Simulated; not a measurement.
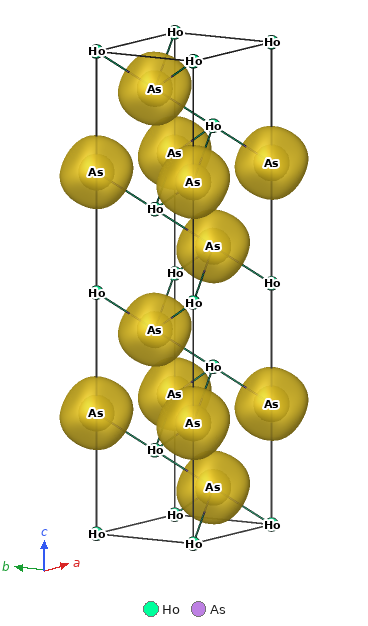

The picture shows: HoAs. Isosurface of the ELF at 0.6 (yellow), seen at an oblique angle. Only the valence region is drawn (cores and ρ < 0.01 e/Å³ removed). Sticks mark near contacts.

Space group Fm-3m; started from the rocksalt prototype; the SCF solution may not be the lowest one; Hubbard U of 5 eV on Ho f only; spin-polarised.

The calculation used DFT PBE+U, scalar-relativistic, plane waves, PAW.

In a PAW calculation such maps are meaningful between the atoms, not at the nuclei.

> Where are the electrons localised?

At this value the surface marks out six regions wrapped around As (the valence shell of each), counted in one cell of 12 atoms. Any copies at cell faces, edges or corners count once. Profiles from the grid: Ho–As (2.88 Å): the ELF is about 0.30 at the midpoint.

> Which magnetic arrangement did the calculation end in?

Antiferromagnetic in this solution, which needn't be the ground state, with some nearest magnetic neighbours parallel and some opposed; site moments Ho: +4.0 μB (×3) and −4.0 μB (×3) in one cell of 12 atoms.

Time and hardware: the PBE+U single point behind this (4 atoms in its input) needed 6.5 s on 4 threads of AMD EPYC 7R43 (Zen 3), with a peak memory of 0.77 GiB. Command: `dft run input.yaml --threads 4 --pin off --max-ram 9216MiB --backend cpu --events-out ev --progress --plain --runs-dir out`. The host was shared with other jobs. The program was a development build.
